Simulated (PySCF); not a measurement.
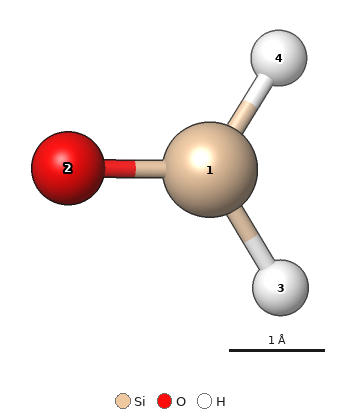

Figure 1. The structure as given in the input (ball-and-stick view, seen at a tilt; atoms are numbered from 1 in the order of the input).

## Run report: SiH2O, geometry relaxation

The run: geometry relaxation of SiH2O. Method and program: RKS PBE0-D4/def2-TZVP, density fitting (PySCF 2.14.0).

Input file
```python
import json, numpy as np
from pyscf import gto, scf, dft, mp, cc
EV, BOHR = 27.211386245988, 0.529177210903
mol = gto.M(atom="""
Si -0.240549 -0.220029 0.787476
O 0.493867 -1.558513 0.633973
H -1.685455 -0.034896 0.456834
H 0.175603 0.840272 1.742090
""", basis="def2-tzvp", charge=0, spin=0, max_memory=7225, verbose=0)
def mean_field(mol, dm=None):
    mf = dft.RKS(mol, xc="pbe0").density_fit()
    mf.conv_tol = 1e-9; mf.grids.level = 4
    mf.kernel(dm0=dm)
    if not mf.converged: mf = mf.newton().run(mf.mo_coeff, mf.mo_occ)
    assert mf.converged
    return mf
def d4(mol):
    from pyscf.dispersion.dftd4 import DFTD4Dispersion
    real = gto.M(atom=[(mol.atom_pure_symbol(i), mol.atom_coord(i)) for i in range(4)], unit='B', charge=mol.charge, spin=None, basis='def2-svp', verbose=0)
    r = DFTD4Dispersion(real, xc="pbe0", atm=True).get_dispersion(grad=True); return r["energy"], r["gradient"]
def energy_and_gradient(mol, dm=None):
    mf = mean_field(mol, dm); e, g = d4(mol)
    return mf, (mf.e_tot + e) * EV, (mf.nuc_grad_method().kernel()[:4] + g) * EV / BOHR
out = {}
# rational-function steps on a BFGS-updated Hessian; the first Hessian (eV/A^2) comes from GFN2-xTB
H = np.load("h0.npy"); x = mol.atom_coords(unit="A").ravel(); dm = old = None; trust = 0.2; steps = []
for it in range(90):
    mol.set_geom_(x.reshape(-1, 3), unit="A"); mf, e, g = energy_and_gradient(mol, dm); g = g.ravel(); dm = mf.make_rdm1()
    print(f"relax step {it + 1}: E = {e:.6f} eV, largest force component {abs(g).max():.4f} eV/A", flush=True); steps.append([e, x.reshape(-1, 3).tolist(), (-g).reshape(-1, 3).tolist()])
    if abs(g).max() < 0.008: out['converged'] = True; break
    if old is not None:
        s, z = x - old[0], g - old[1]
        if s @ z > 1e-8: H = H + np.outer(z, z) / (s @ z) - np.outer(H @ s, H @ s) / (s @ H @ s)
        trust = max(0.03, trust / 2) if e > old[2] + 1e-4 else min(0.35, trust * 1.3)
    w, V = np.linalg.eigh(H); w = np.maximum(abs(w), 0.08); f = V.T @ g; M = np.diag(np.append(w, 0.0)); M[-1, :-1] = M[:-1, -1] = f
    dx = V @ (-f / (w - np.linalg.eigvalsh(M)[0])); big = np.linalg.norm(dx.reshape(-1, 3), axis=1).max(); dx *= min(1, trust / big)
    old = (x, g, e); x = x + dx
out.update(energy=e, forces=steps[-1][2], positions=steps[-1][1], steps=steps)
out['s2'] = mf.spin_square()[0]; out['nelec'] = mol.nelec
print(f"Total energy {out['energy']:.6f} eV, <S^2> {out['s2']:.4f}")
json.dump(out, open("out.json", "w"), default=float)
```

Launched with:
```bash
OMP_NUM_THREADS=4 python run.py
```

Log
```
relax step 1: E = -9952.138314 eV, largest force component 1.2384 eV/A
relax step 2: E = -9952.258232 eV, largest force component 0.4478 eV/A
relax step 3: E = -9952.247102 eV, largest force component 0.8478 eV/A
relax step 4: E = -9952.259702 eV, largest force component 0.6293 eV/A
relax step 5: E = -9952.257520 eV, largest force component 0.4533 eV/A
relax step 6: E = -9952.263539 eV, largest force component 0.2025 eV/A
relax step 7: E = -9952.263828 eV, largest force component 0.1775 eV/A
relax step 8: E = -9952.264107 eV, largest force component 0.0185 eV/A
relax step 9: E = -9952.264111 eV, largest force component 0.0036 eV/A
```

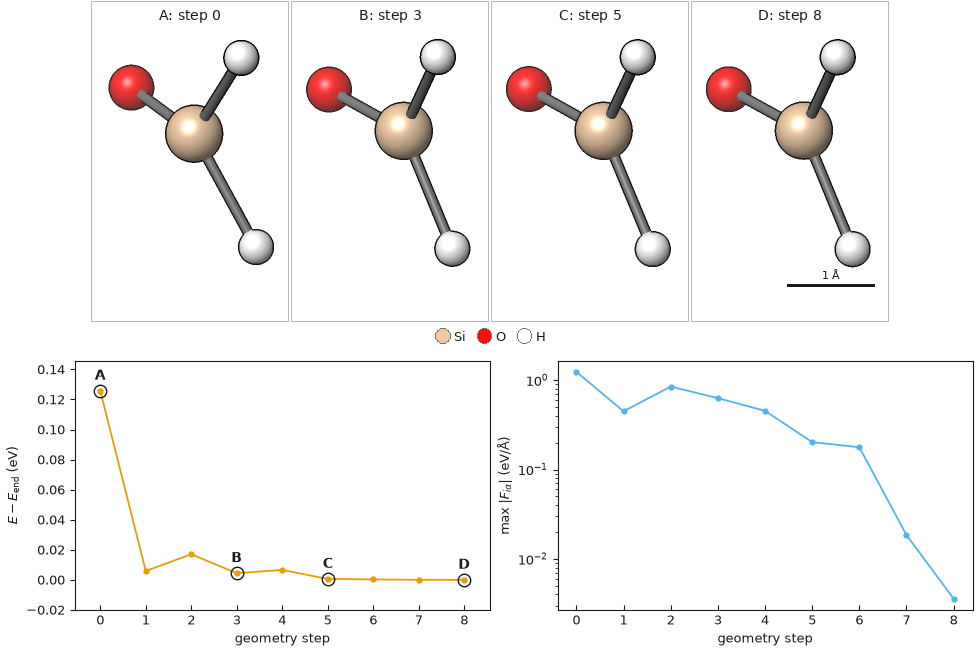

Figure 2. Frames of the relaxation (ball-and-stick view, seen at a tilt) above the curves, on which the letters mark them (the first geometry is step 0 here and step 1 in the log).

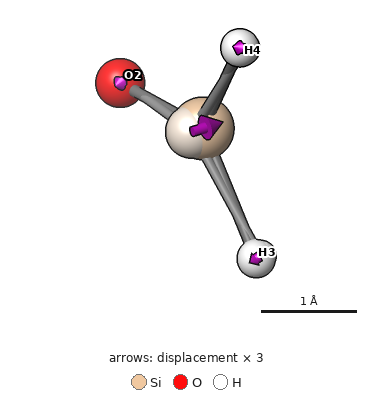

Figure 3. Start (faint) and end (solid) with the displacements as pink arrows, magnified 3 times (ball-and-stick view, seen at a tilt). The two geometries are laid on each other by the best rigid fit. Over 8 geometry steps the energy falls by 0.126 eV. Largest force component: 1.2 eV/Å at the start, 0.0036 eV/Å at the end. The atom that moves furthest after the best rigid fit is Si1 (0.13 Å). By element the largest moves are Si 0.13 Å, O 0.05 Å, H 0.05 Å. Among the contacts that change: Si1–O2 1.534 → 1.516 Å, Si1–H3 1.494 → 1.486 Å. Among the angles that change: H3–Si1–H4 108.9° → 111.9°. (Atoms are counted from 1 in the order of the input.)

```
Total energy -9952.264111 eV, <S^2> 0.0000
```

Trajectory as extended XYZ (Å, eV, eV/Å), 9 frames, from step=1 to step=9
```
4
Properties=species:S:1:pos:R:3:forces:R:3 step=1 energy=-9952.13831
Si   -0.2405   -0.2200    0.7875   -0.2161  -1.2384   0.9263
O     0.4939   -1.5585    0.6340   -0.2666   0.9873  -0.2672
H    -1.6855   -0.0349    0.4568    0.2162   0.0801  -0.3734
H     0.1756    0.8403    1.7421    0.2668   0.1725  -0.2852
4
Properties=species:S:1:pos:R:3:forces:R:3 step=2 energy=-9952.25823
Si   -0.2883   -0.2608    0.8797    0.1783  -0.4426   0.1230
O     0.5051   -1.5331    0.6038   -0.2344   0.4478   0.0260
H    -1.6837   -0.0353    0.4136    0.0759   0.0304  -0.0355
H     0.2113    0.8610    1.7251   -0.0188  -0.0365  -0.1136
4
Properties=species:S:1:pos:R:3:forces:R:3 step=3 energy=-9952.24710
Si   -0.2816   -0.2962    0.9022   -0.5907   0.8478  -0.0191
O     0.4029   -1.6384    0.8185    0.1656  -0.3049  -0.0191
H    -1.6199    0.0449    0.2731    0.4520  -0.2128   0.1735
H     0.2510    0.9126    1.6260   -0.0265  -0.3299  -0.1356
4
Properties=species:S:1:pos:R:3:forces:R:3 step=4 energy=-9952.25970
Si   -0.2949   -0.2823    0.8970   -0.0673   0.6293   0.2177
O     0.4446   -1.5826    0.7230    0.2750  -0.5100  -0.0746
H    -1.6539   -0.0200    0.3806   -0.1408   0.0160  -0.0582
H     0.2618    0.9044    1.6177   -0.0671  -0.1342  -0.0837
4
Properties=species:S:1:pos:R:3:forces:R:3 step=5 energy=-9952.25752
Si   -0.2866   -0.2608    0.9031   -0.2175  -0.4533  -0.2959
O     0.4888   -1.5393    0.6497    0.0325   0.0412   0.0166
H    -1.6330   -0.0068    0.3195    0.0661   0.0665   0.0497
H     0.1883    0.8316    1.7513    0.1197   0.3447   0.2299
4
Properties=species:S:1:pos:R:3:forces:R:3 step=6 energy=-9952.26354
Si   -0.2903   -0.2712    0.8968    0.0878  -0.2025   0.0167
O     0.4844   -1.5583    0.6730   -0.0858   0.1512   0.0055
H    -1.6511   -0.0156    0.3627   -0.0161   0.0108  -0.0250
H     0.2164    0.8702    1.6973    0.0144   0.0400   0.0038
4
Properties=species:S:1:pos:R:3:forces:R:3 step=7 energy=-9952.26383
Si   -0.2905   -0.2791    0.9052   -0.0556   0.1775   0.0473
O     0.4649   -1.5757    0.7097    0.0682  -0.1220  -0.0174
H    -1.6439   -0.0104    0.3538    0.0037  -0.0078  -0.0006
H     0.2330    0.8841    1.6733   -0.0163  -0.0473  -0.0278
4
Properties=species:S:1:pos:R:3:forces:R:3 step=8 energy=-9952.26411
Si   -0.2905   -0.2762    0.9079   -0.0126   0.0170   0.0049
O     0.4742   -1.5679    0.7003    0.0112  -0.0185  -0.0027
H    -1.6440   -0.0128    0.3552    0.0011   0.0003  -0.0004
H     0.2234    0.8779    1.6895    0.0003   0.0012  -0.0004
4
Properties=species:S:1:pos:R:3:forces:R:3 step=9 energy=-9952.26411
Si   -0.2906   -0.2764    0.9125    0.0036   0.0020   0.0030
O     0.4770   -1.5673    0.7076   -0.0017   0.0015   0.0011
H    -1.6442   -0.0164    0.3585   -0.0003  -0.0005  -0.0005
H     0.2210    0.8806    1.6918   -0.0016  -0.0030  -0.0022
```

Summary

| quantity | value |
| --- | --- |
| outcome | converged |
| total energy | −9952.2641 eV |
| largest force (length of the vector) at the end | 0.005 eV/Å |
| hardware | 4 threads of AMD EPYC, 23 GiB of memory available, shared host |
| wall time | 8.9 s (CPU time 30 s) |
| peak memory | 0.79 GiB |
